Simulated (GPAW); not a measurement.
# CaBr2 (2H monolayer): G0W0 with GPAW, start to end

Aim: the G0W0 gap of CaBr2 (2H monolayer) on PBE, step by step.

Program: GPAW 26.7.0. Level of theory: PBE and many-body steps on it, plane waves. Results are calculated unless marked as measured.

### 1. The structure

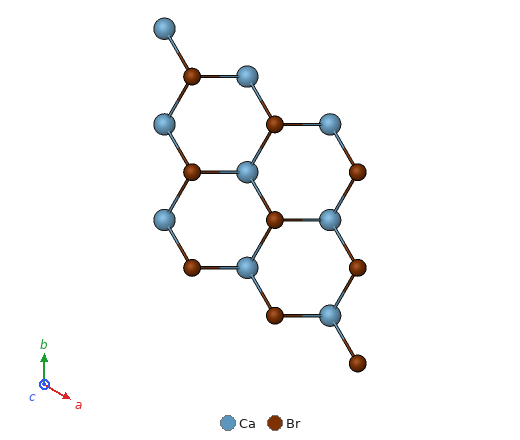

The starting structure, seen from above (calcium blue, bromine brown). 3×3×1 cells are drawn.

The cell holds 3 atoms: 1 Ca and 2 Br. Cell: a = 3.783 Å, b = 3.783 Å, c = 14.700 Å, α = 90.0°, β = 90.0°, γ = 120.0°. Vacuum lies along c.

As a file:

```
Ca Br
1.0
     3.78263    0.00000    0.00000
    -1.89132    3.27586    0.00000
     0.00000    0.00000   14.70000
Ca Br
1 2
Direct
  0.33333 0.66667 0.50000
  0.66667 0.33333 0.62562
  0.66667 0.33333 0.37438
```

The start is a generated structure, not a measured one.

### 2. Relaxation

This step: GPAW 26.7.0; DFT, PBE, plane waves, PAW.

Gaps follow bond lengths, so the structure is brought to rest first.

run.py reads:

```python
import json
import numpy as np
from gpaw.mpi import world
from ase import Atoms
from ase.constraints import FixSymmetry
from ase.filters import FrechetCellFilter
from ase.optimize import BFGS
from gpaw import GPAW, PW, FermiDirac

atoms = Atoms(['Ca', 'Br', 'Br'],
    cell=[[3.7826340400, 0.0000000000, 0.0000000000],
      [-1.8913170200, 3.2758571719, 0.0000000000],
      [0.0000000000, 0.0000000000, 14.7000000000]],
    scaled_positions=[[0.3333333333, 0.6666666667, 0.5000000000],
      [0.6666666667, 0.3333333333, 0.6256217850],
      [0.6666666667, 0.3333333333, 0.3743782150]],
    pbc=(True, True, False))
atoms.set_constraint(FixSymmetry(atoms))
atoms.calc = GPAW(mode=PW(550),
    xc='PBE',
    kpts={'size': (9, 9, 1), 'gamma': True},
    occupations=FermiDirac(0.02),
    convergence={'density': 1e-5},
    txt='relax.txt')
steps = []
opt = BFGS(FrechetCellFilter(atoms, mask=[1, 1, 0, 0, 0, 1]), logfile='bfgs.log')
opt.attach(lambda: steps.append([atoms.get_potential_energy(), atoms.cell[:], atoms.positions.copy(), atoms.get_forces()]))
converged = opt.run(fmax=0.03, steps=50)
res = {'converged': bool(converged), 'steps': steps, 'cell': atoms.cell[:], 'frac': atoms.get_scaled_positions()}

if world.rank == 0:
    with open('result.json', 'w') as f:
        json.dump(res, f, default=lambda x: x.tolist())
```

On the command line:

```sh
mpirun -n 8 gpaw python run.py
```

Numbers of over 12 decimals in the logs are rounded to 6 here.

The program printed:

```text
Step     Time          Energy          fmax
BFGS:    0       -10.812526        1.089446
BFGS:    1       -10.845343        1.001277
BFGS:    2       -11.048025        0.347802
[...]
BFGS:    6       -11.080212        0.095224
BFGS:    7       -11.082121        0.029769
```

It took 34 s on 8 MPI ranks of Arm Neoverse V1, shared host; peak memory 1.7 GiB.

The steps of the relaxation:

```csv
step,energy less that of the first step (eV),largest force (eV/Å)
1,0.0000,0.0302
2,-0.0328,0.0635
3,-0.2355,0.3478
4,-0.2442,0.3547
5,-0.2512,0.3207
6,-0.2607,0.2169
7,-0.2677,0.0722
8,-0.2696,0.0007
```

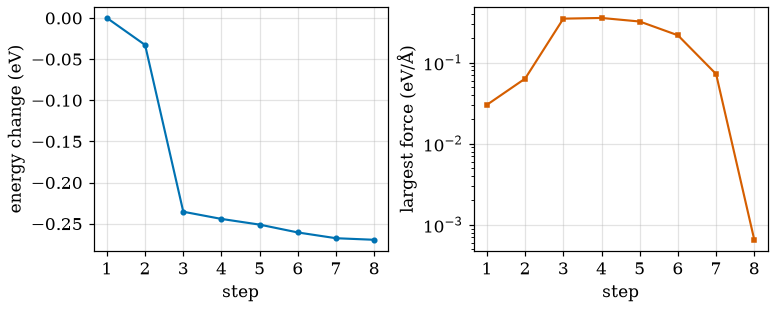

Energy and largest force along the relaxation.

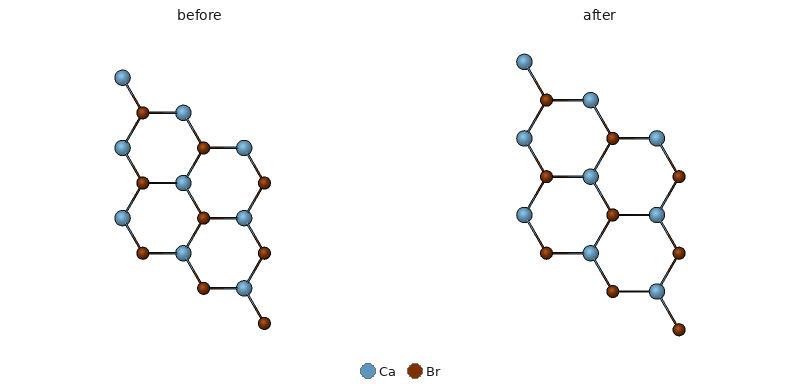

Before and after, at one scale.

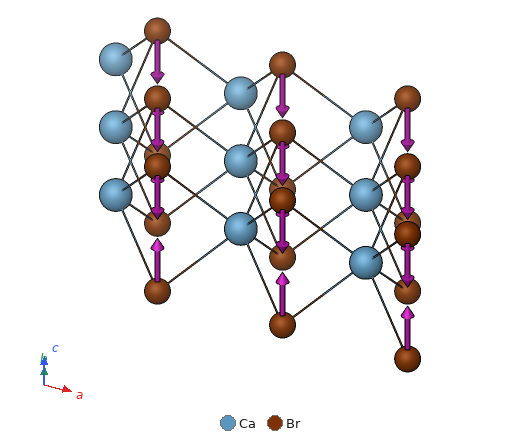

Displacements in the relaxation, exaggerated; the longest in the cell stands for 0.09 Å. 3×3×1 cells are drawn.

The atoms that moved most (Å):

```csv
atom,dx,dy,dz,length
Br3,0.000,0.000,0.091,0.091
Br2,0.000,0.000,-0.091,0.091
```

Final coordinates:

```xyz
3
Lattice="4.1246 0.0000 0.0000 -2.0623 3.5720 0.0000 0.0000 0.0000 14.7000" Properties=species:S:1:pos:R:3
Ca    0.0000    2.3813    7.3500
Br    2.0623    1.1907    9.1054
Br    2.0623    1.1907    5.5946
```

### 3. Ground state

The ground-state density comes first.

run.py reads:

```python
import json
import numpy as np
from gpaw.mpi import world
from ase import Atoms
from gpaw import GPAW, PW, FermiDirac

atoms = Atoms(['Ca', 'Br', 'Br'],
    cell=[[4.1245502479, 0.0000000000, 0.0000000000],
      [-2.0622751240, 3.5719652939, 0.0000000000],
      [0.0000000000, 0.0000000000, 14.7000000000]],
    scaled_positions=[[0.3333333333, 0.6666666667, 0.5000000000],
      [0.6666666667, 0.3333333333, 0.6194123456],
      [0.6666666667, 0.3333333333, 0.3805876544]],
    pbc=(True, True, False))
calc = GPAW(mode=PW(450),
    xc='PBE',
    kpts={'size': (9, 9, 1), 'gamma': True},
    occupations=FermiDirac(0.001),
    nbands=-7,
    convergence={'density': 1e-6, 'bands': -3},
    maxiter=100,
    txt='gs.txt')
atoms.calc = calc
res = {'energy': atoms.get_potential_energy()}
kpts = calc.get_ibz_k_points()
res['kpts'] = kpts
res['eigenvalues'] = [calc.get_eigenvalues(kpt=k) for k in range(len(kpts))]
res['n_electrons'] = calc.get_number_of_electrons()
calc.write('gs.gpw')

if world.rank == 0:
    with open('result.json', 'w') as f:
        json.dump(res, f, default=lambda x: x.tolist())
```

On the command line:

```sh
mpirun -n 8 gpaw python run.py
```

The program printed:

```text
__  _  _
 | _ |_)|_||  |
 |__||  | ||/\| - 26.7.0

Input parameters:
  mode=PW(ecut=450.000000),
  convergence={'density': 1e-06, 'bands': -3},
  kpts=MonkhorstPack(size=(9, 9, 1), gamma=True),
  maxiter=100,
  nbands=-7,
  occupations=Occupations(name='fermi-dirac', width=0.001, fixmagmom=False),
  xc=XC(name='PBE')
  [... matrices ...]
Diagonalizing LCAO Hamiltonian
Converting LCAO to pw mode

            Br

        Ca

            Br

Atoms  # Å, Bohr magnetons
|   | symbol |         x |        y |        z |    initial magnetic moments |
| 0 |     Ca | -0.000000 | 2.381310 | 7.350000 | ( 0.0000,  0.0000,  0.0000) |
| 1 |     Br |  2.062275 | 1.190655 | 9.105361 | ( 0.0000,  0.0000,  0.0000) |
| 2 |     Br |  2.062275 | 1.190655 | 5.594639 | ( 0.0000,  0.0000,  0.0000) |

Unit cell  # Å
| periodic |         x |        y |         z |   lengths |     angles |
|      yes |  4.124550 | 0.000000 |  0.000000 |  4.124550 |  90.000000 |
|      yes | -2.062275 | 3.571965 |  0.000000 |  4.124550 |  90.000000 |
|       no |  0.000000 | 0.000000 | 14.700000 | 14.700000 | 120.000000 |

Number of symmetries: 12
Symmetry operations  # r_c * U_cc + t_c -> r_c
|    | kind |            matrix            |
|  0 |  σ   |  1, 1, 0,  0,-1, 0,  0, 0, 1 |
|  1 |  C2  |  1, 1, 0,  0,-1, 0,  0, 0,-1 |
|  2 |  E   |  1, 0, 0,  0, 1, 0,  0, 0, 1 |
|  3 |  σ   |  1, 0, 0,  0, 1, 0,  0, 0,-1 |
|  4 |  C3  |  0, 1, 0, -1,-1, 0,  0, 0, 1 |
|  5 |  S3  |  0, 1, 0, -1,-1, 0,  0, 0,-1 |
|  6 |  σ   |  0,-1, 0, -1, 0, 0,  0, 0, 1 |
|  7 |  C2  |  0,-1, 0, -1, 0, 0,  0, 0,-1 |
|  8 |  σ   | -1, 0, 0,  1, 1, 0,  0, 0, 1 |
|  9 |  C2  | -1, 0, 0,  1, 1, 0,  0, 0,-1 |
| 10 |  C3  | -1,-1, 0,  1, 0, 0,  0, 0, 1 |
| 11 |  S3  | -1,-1, 0,  1, 0, 0,  0, 0,-1 |

BZ-sampling:
  Number of BZ points: 81
  Number of IBZ points: 12

  Monkhorst-Pack size: [9, 9, 1]
  Monkhorst-Pack shift: [0, 0, 0]

K-points  # in reciprocal-cell coordinates
|     |                                coordinates |     weight |
|   0 | (  0.00000000,   0.00000000,   0.00000000) | 0.01234568 |
|   1 | (  0.11111111,   0.00000000,   0.00000000) | 0.07407407 |
|   2 | (  0.22222222,  -0.11111111,   0.00000000) | 0.07407407 |
|   3 | (  0.22222222,   0.00000000,   0.00000000) | 0.07407407 |
|   4 | (  0.33333333,  -0.11111111,   0.00000000) | 0.14814815 |
|   5 | (  0.33333333,   0.00000000,   0.00000000) | 0.07407407 |
|   6 | (  0.33333333,   0.33333333,   0.00000000) | 0.02469136 |
|   7 | (  0.44444444,  -0.22222222,   0.00000000) | 0.07407407 |
|   8 | (  0.44444444,  -0.11111111,   0.00000000) | 0.14814815 |
|   9 | (  0.44444444,   0.00000000,   0.00000000) | 0.07407407 |
| ... |                                            |            |
|  11 | (  0.44444444,   0.44444444,   0.00000000) | 0.07407407 |

Plane wave coefficients: 4725
Cutoff: 450.000000 eV

Spin-components: 1 (collinear spins)
Bands:           19
Projectors:      15
Spin-degeneracy: 2
Datatype:        complex128

  Storage: CPU
  Wave functions: 17_236_800 bytes (2_154_600 per core)
  Projectors: 19_958_400 bytes (2_494_800 per core)
  [... matrices ...]
Parallelization:
  kpt:    4
  domain: 2
  band:   1

Density:
  Valence electrons: 24.0
  Components: 1
  Grid points: [21 21 72]
  Charge: 0.0  # |e|

Potential:
  Grid points: [21 21 72]

species:
  Ca:
    name:    Calcium
    Z:       20.0
    valence: 10
    core:    10
    charge:  0.0  # [|e|]
    compensation charges:
      type: gauss
      rc: 0.37  # [Å]
      lmax: 2
    cutoffs:
      filter: 2.10  # [Å]
      core: 1.17  # [Å]
    projectors
    | kind |    occ | energy [eV] | rcut [Å] |
    |   3s |  2.000 |     -47.086 |    1.175 |
    |   4s |  2.000 |      -3.766 |    1.175 |
    |   3p |  6.000 |     -28.008 |    1.154 |
    |    p |        |      -0.797 |    1.154 |
    |    d |        |       0.000 |    0.937 |

    Using partial waves for Ca as LCAO basis

  Br:
    name:    Bromine
    Z:       35.0
    valence: 7
    core:    28
    charge:  0.0  # [|e|]
    compensation charges:
      type: gauss
      rc: 0.35  # [Å]
      lmax: 2
    cutoffs:
      filter: 1.98  # [Å]
      core: 2.38  # [Å]
    projectors
    | kind |    occ | energy [eV] | rcut [Å] |
    |   4s |  2.000 |     -20.121 |    1.111 |
    |   4p |  5.000 |      -7.861 |    1.111 |
    |    s |        |       7.091 |    1.111 |
    |    p |        |      19.351 |    1.111 |
    |    d |        |       0.000 |    1.111 |

    Using partial waves for Br as LCAO basis

Reference energy: -160315.364691  # eV

eigensolver:
  PPCG
  Converge bands: -3
  niter=2

density mixing:
  MSR1-Mixer
  Pratt-step length: 0.05
  Maximum mixing coefficient: 0.75
  Old densities: 10
  SVD Regularization: 0.005
  Good broyden scale: 1.0
  Trust region scale: 1.0
  Backstep threshold: 4.0
  History deletion threshold: 6.0
  Fourier metric: weight=20.0, sigma=0.015

occupation numbers:
  Fermi-Dirac:
    width: 0.0010  # eV

poisson solver:
  ecut: 3600.000000  # eV

xc functional:
  name: PBE with 2 nearest neighbor stencil

Initialization done in: 0.836 s

convergence criteria:
- Maximum integral of absolute [dens]ity change: 1e-06 electrons / valence electron
- Maximum [total energy] change in last 3 cyles: 0.0005 eV / valence electron
- Maximum integral of absolute [eigenst]ate change: 4e-08 eV^2 / valence electron
maximum number of iterations: 100

SCF iterations
|iter     |     time |      energy | eigst |  dens |
|iter:   1|  |  -11.027591 | +1.42 |       |
|iter:   2|  |  -11.106522 | +0.41 | -1.28 |
|iter:   3|  |  -11.077317 | -0.46 | -1.33 |
|iter:   4|  |  -11.086782 | -1.15 | -1.60 |
|iter:   5|  |  -11.072442 | -1.17 | -1.84 |
|iter:   6|  |  -11.071381 | -1.66 | -2.39 |
|iter:   7|  |  -11.071275c| -2.27 | -2.82 |
|iter:   8|  |  -11.071249c| -3.21 | -3.21 |
|iter:   9|  |  -11.071249c| -4.06 | -4.01 |
|iter:  10|  |  -11.071250c| -4.76 | -4.42 |
|iter:  11|  |  -11.071250c| -5.45 | -5.33 |
|iter:  12|  |  -11.071250c| -6.08 | -5.85 |
|iter:  13|  |  -11.071250c| -6.67 | -6.79c|
|iter:  14|  |  -11.071250c| -7.22 | -7.31c|
|iter:  15|  |  -11.071250c| -7.63c| -8.03c|

Converged in 15 steps
SCF loop duration: 5.066 s (0.338 s/step)
Energy contributions relative to reference atoms: (reference = -160315.364691)
  [... matrices ...]
Energy contributions:
  Kinetic:          13.636187
  Coulomb:         -12.156907
  Zero:             -0.581367
  External:          0.000000
  Xc:              -11.969162
  Entropy:          -0.000000
  Spinorbit:         0.000000
  ----------------------------
  Free energy:     -11.071250
  Extrapolated:    -11.071250

dipole moment: (0.152713, -0.088176, -0.000021)  # |e|*Ang

Fermi level: -1.599
Eigenvalues  # (at kpt = [0.000, 0.000, 0.000])
| band index |      eig [eV] | occ [0-2] |
|          0 |       -43.045 |     2.000 |
|        ... |               |           |
|          4 |       -16.786 |     2.000 |
|          5 |       -16.442 |     2.000 |
|          6 |        -5.947 |     2.000 |
|          7 |        -4.310 |     2.000 |
|          8 |        -4.310 |     2.000 |
|          9 |        -4.002 |     2.000 |
|         10 |        -4.002 |     2.000 |
|         11 |        -3.998 |     2.000 |
|         12 |         0.791 |     0.000 |
|         13 |         1.472 |     0.000 |
|         14 |         1.847 |     0.000 |
|         15 |         1.847 |     0.000 |
|         16 |         2.136 |     0.000 |
|         17 |         2.136 |     0.000 |
|         18 |         2.701 |     0.000 |

Gap: 4.216 eV
Transition (v -> c):
  (s=0, k=11, n=11, [0.44, 0.44, 0.00]) -> (s=0, k=9, n=12, [0.44, 0.00, 0.00])
Direct/indirect transitions are different
Direct gap: 4.220 eV
Transition at: (s=0, k=9, n=11, [0.44, 0.00, 0.00])
vacuum-level: 3.738  # V
# Writing to gs.gpw (mode='')
  [... matrices ...]
```

The job ended after 7.8 s (8 MPI ranks; peak memory 1.3 GiB; 62 s of CPU time).

Numbers from this step:

```yaml
total_energy: -11.07 eV
gap: 4.216 eV
k_of_the_valence_top: 0.4444, 0.4444, 0
k_of_the_conduction_bottom: 0.4444, 0, 0
least_direct_gap: 4.220 eV
```

The gap is indirect, with the least direct gap 0.003 eV higher.

### 4. Bands along the symmetry lines

Levels along a band path, at the cheap level, show where the edges lie and whether the meshes to come will hold them.

run.py reads:

```python
import json
import numpy as np
from gpaw.mpi import world
from gpaw import GPAW

path = [[0.000000, 0.000000, 0.000000],
    [0.062500, 0.000000, 0.000000],
    [0.125000, 0.000000, 0.000000],
    [0.187500, 0.000000, 0.000000],
    [0.250000, 0.000000, 0.000000],
    [0.312500, 0.000000, 0.000000],
    [0.375000, 0.000000, 0.000000],
    [0.437500, 0.000000, 0.000000],
    [0.500000, 0.000000, 0.000000],
    [0.479167, 0.041667, 0.000000],
    [0.458333, 0.083333, 0.000000],
    [0.437500, 0.125000, 0.000000],
    [0.416667, 0.166667, 0.000000],
    [0.395833, 0.208333, 0.000000],
    [0.375000, 0.250000, 0.000000],
    [0.354167, 0.291667, 0.000000],
    [0.333333, 0.333333, 0.000000],
    [0.291667, 0.291667, 0.000000],
    [0.250000, 0.250000, 0.000000],
    [0.208333, 0.208333, 0.000000],
    [0.166667, 0.166667, 0.000000],
    [0.125000, 0.125000, 0.000000],
    [0.083333, 0.083333, 0.000000],
    [0.041667, 0.041667, 0.000000],
    [0.000000, 0.000000, 0.000000]]
calc = GPAW('gs.gpw').fixed_density(kpts=path,
    symmetry='off',
    nbands=22,
    convergence={'bands': 18},
    txt='bands.txt')
res = {}
kpts = calc.get_ibz_k_points()
res['kpts'] = kpts
res['eigenvalues'] = [calc.get_eigenvalues(kpt=k) for k in range(len(kpts))]
res['n_electrons'] = calc.get_number_of_electrons()

if world.rank == 0:
    with open('result.json', 'w') as f:
        json.dump(res, f, default=lambda x: x.tolist())
```

On the command line:

```sh
mpirun -n 8 gpaw python run.py
```

The program printed:

```text
Diagonalizing LCAO Hamiltonian
Converting LCAO to pw mode
convergence criteria:
- Maximum integral of absolute [eigenst]ate change: 4e-08 eV^2 / valence electron
maximum number of iterations: 100

SCF iterations
|iter     |     time |      energy | eigst |  dens |
|iter:   1|  |             | +1.70 |       |
|iter:   2|  |             | +0.73 |       |
|iter:   3|  |             | -0.32 |       |
[...]
|iter:  11|  |             | -6.46 |       |
|iter:  12|  |             | -7.15 |       |
|iter:  13|  |             | -7.58c|       |
SCF steps: 13
  __  _  _
 | _ |_)|_||  |
 |__||  | ||/\| - 26.7.0

Input parameters:
  mode=PW(ecut=450.000000),
  convergence={'bands': 18},
  gpts=array([21, 21, 72]),
  kpts=KPoints(kpts=array([[0.      , 0.      , 0.      ],
         [0.0625  , 0.      , 0.      ],
         [0.125   , 0.      , 0.      ],
         [0.1875  , 0.      , 0.      ],
[...]
[0.479167, 0.041667, 0.      ],
         [0.458333, 0.083333, 0.      ],
[...]
[0.416667, 0.166667, 0.      ],
[...]
[0.25    , 0.25    , 0.      ],
[...]
[0.125   , 0.125   , 0.      ],
         [0.083333, 0.083333, 0.      ],
         [0.041667, 0.041667, 0.      ],
         [0.      , 0.      , 0.      ]])),
  maxiter=100,
  nbands=22,
  occupations=Occupations(name='fermi-dirac', width=0.001, fixmagmom=False),
  parallel={},
  symmetry=Symmetry(point_group=False, time_reversal=False),
  xc=XC(name='PBE')
  [... matrices ...]
timing:  # [seconds]
  Total: 0.028  # ━━━━━━━━━━━━━━━━━━━━━━━━━━━━━━━━━━━━━━━━━━━━━━━━━━━━━━━━━━━
```

Elapsed: 11 s, on 8 MPI ranks; peak memory 1.4 GiB.

This step gave:

```yaml
gap: 4.203 eV
k_of_the_valence_top: 0.4375, 0.125, 0
k_of_the_conduction_bottom: 0.5, 0, 0
least_direct_gap: 4.203 eV
```

The gap is 4.203 eV, −0.014 eV from the run before at this level.

Electronic bands along the path, in eV, zero at the top of the highest filled band:

```csv
point,band 9,band 10,band 11,band 12,band 13,band 14,band 15,band 16
Γ,-0.42,-0.11,-0.11,-0.10,4.68,5.37,5.74,5.74
M,-1.48,-0.58,-0.55,0.00,4.20,6.18,6.51,6.51
K,-1.40,-1.37,-0.96,0.00,4.70,5.92,6.64,6.70
Γ,-0.42,-0.11,-0.11,-0.10,4.68,5.37,5.74,5.74
```

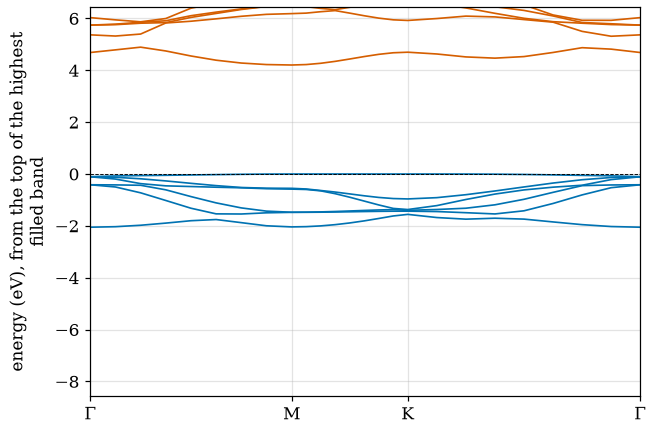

Electronic bands along the path; lines of filled and empty bands in two colours.

### 5. Empty states on the mesh, 6×6×1 mesh, 361 bands

The sums over transitions need many empty states on a uniform mesh; this step solves for them.

run.py reads:

```python
import json
import numpy as np
from gpaw.mpi import world
from gpaw import GPAW

calc = GPAW('gs.gpw').fixed_density(kpts={'size': (6, 6, 1), 'gamma': True},
    parallel={'domain': 1, 'band': 1},
    txt='nscf.txt')
calc.diagonalize_full_hamiltonian(nbands=361)
calc.write('full.gpw', mode='all')
res = {}
kpts = calc.get_ibz_k_points()
res['kpts'] = kpts
res['eigenvalues'] = [calc.get_eigenvalues(kpt=k) for k in range(len(kpts))]
res['n_electrons'] = calc.get_number_of_electrons()

if world.rank == 0:
    with open('result.json', 'w') as f:
        json.dump(res, f, default=lambda x: x.tolist())
```

On the command line:

```sh
mpirun -n 7 gpaw python run.py
```

The program printed:

```text
Diagonalizing LCAO Hamiltonian
Converting LCAO to pw mode
convergence criteria:
- Maximum integral of absolute [eigenst]ate change: 4e-08 eV^2 / valence electron
maximum number of iterations: 100

SCF iterations
|iter     |     time |      energy | eigst |  dens |
|iter:   1|  |             | +1.44 |       |
|iter:   2|  |             | +0.45 |       |
|iter:   3|  |             | -0.35 |       |
[...]
|iter:  15|  |             | -6.70 |       |
|iter:  16|  |             | -7.17 |       |
|iter:  17|  |             | -7.53c|       |
SCF steps: 17
  __  _  _
 | _ |_)|_||  |
 |__||  | ||/\| - 26.7.0

Input parameters:
  mode=PW(ecut=450.000000),
  convergence={'density': 1e-06, 'bands': -3},
  gpts=array([21, 21, 72]),
  kpts=MonkhorstPack(size=(6, 6, 1), gamma=True),
  maxiter=100,
  nbands=19,
  occupations=Occupations(name='fermi-dirac', width=0.001, fixmagmom=False),
  parallel={'domain': 1, 'band': 1},
  xc=XC(name='PBE')
Matrix size: 4725x4725
# Writing to full.gpw (mode='all')
  [... matrices ...]

timing:  # [seconds]
  Total: 100.358  # ━━━━━━━━━━━━━━━━━━━━━━━━━━━━━━━━━━━━━━━━━━━━━━━━━━━━━━━━━
```

The job ended after 1.8 min (7 MPI ranks; peak memory 11 GiB).

Numbers from this step:

| Item | Value |
| --- | --- |
| gap | 4.203 eV |
| k of the valence top | 0.5, 0.5, 0 |
| k of the conduction bottom | 0.5, 0.5, 0 |
| least direct gap | 4.203 eV |
| k points computed | 7 |
| lowest point of the top converged band, above the valence top | 80.7142 eV |

On this mesh the gap is 4.203 eV.

(Continued in part 2 of 2.)

[Paths, hosts, dates, memory and timing lines, banners, echoed tables and standing remarks are left out of the program output.]

[Logs are printed without paths, hosts, clocks, repeated set-up lines and the standing remarks that a program may print on its own settings, such as how far it seeks lower states.]

[Runs of the session that timed out or met a known fault of the program may be left out.]

[Hosts, paths, dates, database ids (printed as entryN), source tags and the programs' standing remarks are cut or masked in the printed files.]
